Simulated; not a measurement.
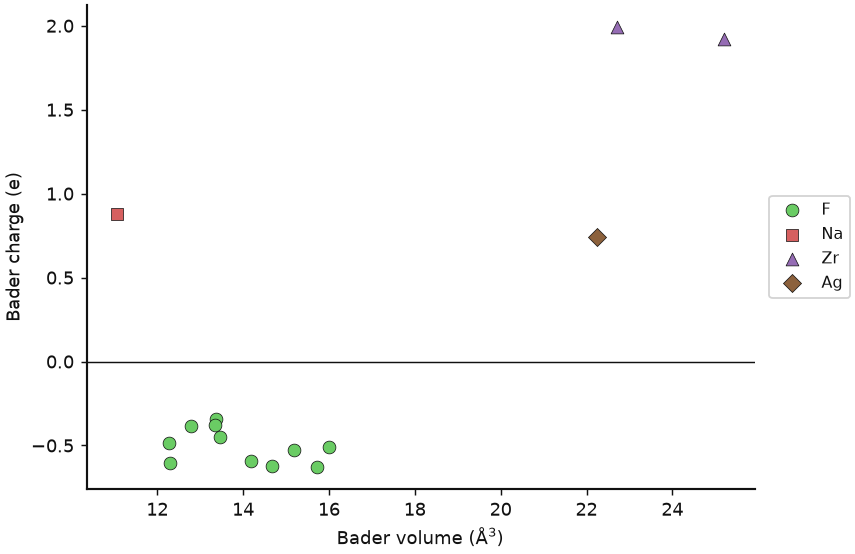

(Drawn from a calculation with the program.)

Bader charges of the atoms (positive: electrons lost), against the volumes of their basins.

Input of the run:

```
crystal:
  lattice:
    - [6.264829, 0.080836, 0.013077]
    - [-0.147358, 6.135914, -1.186673]
    - [0.394236, -0.062379, 6.139234]
  atoms:
    - { symbol: F, position: [0.330791, 0.286447, 0.372915] }
    - { symbol: F, position: [0.672628, 0.797724, 0.093299] }
    - { symbol: F, position: [0.237269, 0.129859, 0.971304] }
    - { symbol: F, position: [0.826221, 0.971868, 0.320708] }
    - { symbol: Na, position: [0.084852, 0.733712, 0.996805] }
    - { symbol: F, position: [0.745483, 0.565391, 0.793618] }
    - { symbol: F, position: [0.641355, 0.085149, 0.608092] }
    - { symbol: F, position: [0.391854, 0.538009, 0.582584] }
    - { symbol: Zr, position: [0.230046, 0.929224, 0.529948] }
    - { symbol: Zr, position: [0.912457, 0.4097, 0.37821] }
    - { symbol: F, position: [0.181315, 0.36535, 0.705438] }
    - { symbol: F, position: [0.581345, 0.080477, 0.140601] }
    - { symbol: F, position: [0.978824, 0.278359, 0.923727] }
    - { symbol: F, position: [0.625005, 0.749323, 0.548146] }
    - { symbol: Ag, position: [0.49309, 0.441151, 0.064551] }
kpoints:
  mp_grid: { grid: [3, 3, 3], shift: [0.0, 0.5, 0.5] }
magnetization:
  spin_polarized: false
scf:
  occupations: { method: cold, width: 0.0651 }
  lower_state_search: "off"
  max_iter: 200
hamiltonian:
  pseudopotentials: { kind: paw }
  xc: { exchange: rpbe, correlation: pbe }
basis:
  ecutwfc: 420
  fft_grid_basis: typed
output:
  forces: true
  stress: true
  eigenvalues: true
  bader: true
  populations: true
  elf: true
  write_potential: true
  volumetric_format: npy
  dos:
    e_range: [-12, 8]
    de: 0.05
    projected: { site_lists: { Ag: [Ag], F: [F], Na: [Na], Zr: [Zr] } }
checkpoint:
  read: saved_state
```

Question: Which way does charge flow, and how much?

Answer: The Bader charges are Zr from +1.92 to +1.99 e, Na +0.88 e, Ag +0.74 e and F from −0.63 to −0.34 e. Summed over the cell, Zr gives up most (3.9 e) and F takes most (5.5 e).

Question: Are all F atoms alike?

Answer: The charges of the F atoms differ by up to 0.29 e, so they sit on unlike sites.

Question: Which atoms take the most room?

Answer: Zr has the largest basins, 24.0 Å³ on average, and Na the smallest, 11.1 Å³.

The atoms aren't at rest in this cell (largest force 7.0 eV/Å), so the relaxed material can differ.

The run behind this (15 atoms in its input) took 2.3 min of wall time on one thread (processor not recorded). The program was a development build.
